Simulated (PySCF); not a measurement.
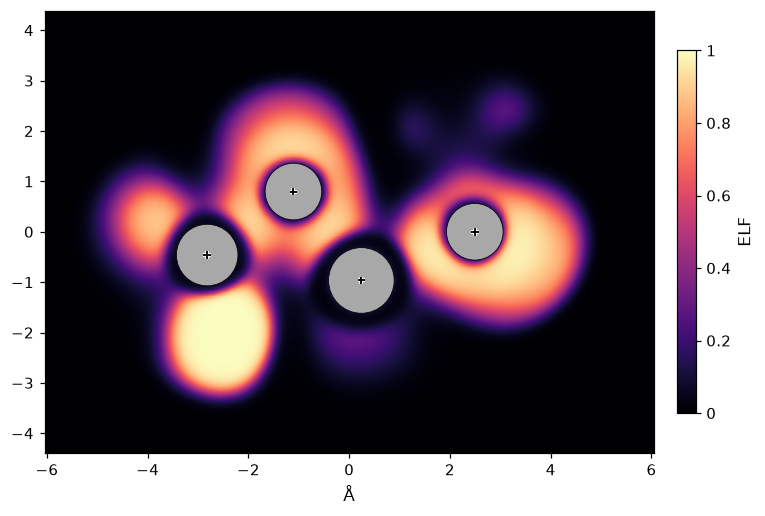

The electron localisation function on a plane through atoms (crosses mark nuclei in the plane; grey discs cover the cores).

Theory: PBE0/def2-SVPD, SCF density, gas phase in PySCF.

Candidates:
A. C4H6S2Si (SMILES [SiH3]Sc1cccs1)
B. C5H10OSe (SMILES C[C@H]1COCC[Se]1)
C. C2H11AlS2Si (SMILES C[S+](C)[AlH2-][S][SiH3])

**Which system is this?**

Candidate C: C2H11AlS2Si on the plane of atoms S2, Al4 and S5, which holds S, Al and Si. Si–S (2.13 Å): the ELF peaks at about 0.90 between the atoms: a covalent bond. Al–S (2.22 Å): the ELF peaks at about 0.90 in the valence shell of S, 1.0 Å from its nucleus, and is about 0.90 at the midpoint.

Cost: 3 timed runs behind this (TDDFT PBE0/def2-SVPD; inputs of 13 to 17 atoms) needed 34 to 55 s of wall time each, on one thread of Arm Neoverse V2. The hosts were shared with other jobs.
